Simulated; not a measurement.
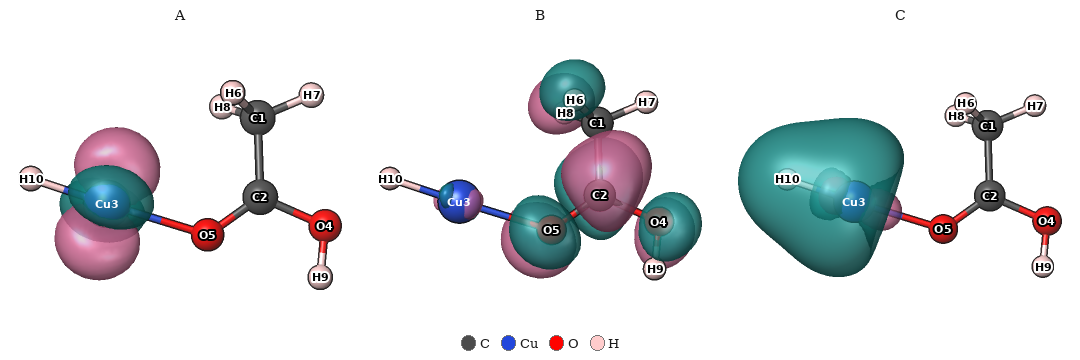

Figure. C₂H₅CuO₂ (SMILES C/C(O)=[O+]/[CuH-]). Three frontier orbitals at ±0.1 Å⁻³ᐟ² (teal and pink are the two phases), in no order.

Geometry: PBE0-D3(BJ)/def2-SVP.

The calculation used an electronic-structure code, isolated molecule in a Gaussian basis; Kohn-Sham density functional theory, functional PBE0.

```csv
atom,x (Å),y (Å),z (Å)
C,0.5079,-3.1421,-0.8686
C,0.9162,-1.7932,-0.3878
Cu,3.6199,-2.2078,-1.2624
O,-0.0483,-1.0850,0.1646
O,2.0473,-1.3388,-0.4794
H,1.1373,-3.8952,-0.3720
H,-0.5526,-3.3411,-0.6787
H,0.7263,-3.2099,-1.9446
H,0.3304,-0.2324,0.4369
H,4.7961,-2.8957,-1.8656
```

Order the three orbitals by energy and name them.

Answer. A is the HOMO−1 (−6.92 eV). Its weight (Hirshfeld) is mainly on Cu3 (about 100 %). C is the HOMO (−5.67 eV). By Hirshfeld shares it lies mainly on Cu3 (about 75 %) and H10 (about 20 %). B is the LUMO (−1.30 eV). By Hirshfeld shares it lies mainly on C2 (about 40 %), O5 (about 20 %), O4 (about 15 %), C1 (about 10 %) and Cu3 (about 5 %).

What is the HOMO–LUMO gap?

Answer. 4.37 eV between the orbital energies.

The run behind this (10 atoms in its input) needed 6 s on 2 threads of Intel Xeon 6975P-C (Granite Rapids). The command was `dft run input.yaml --threads 2 --pin off --max-ram 4350MiB --events-out events.jsonl --progress --plain --runs-dir runs`. The host was shared, and the program was a development build.
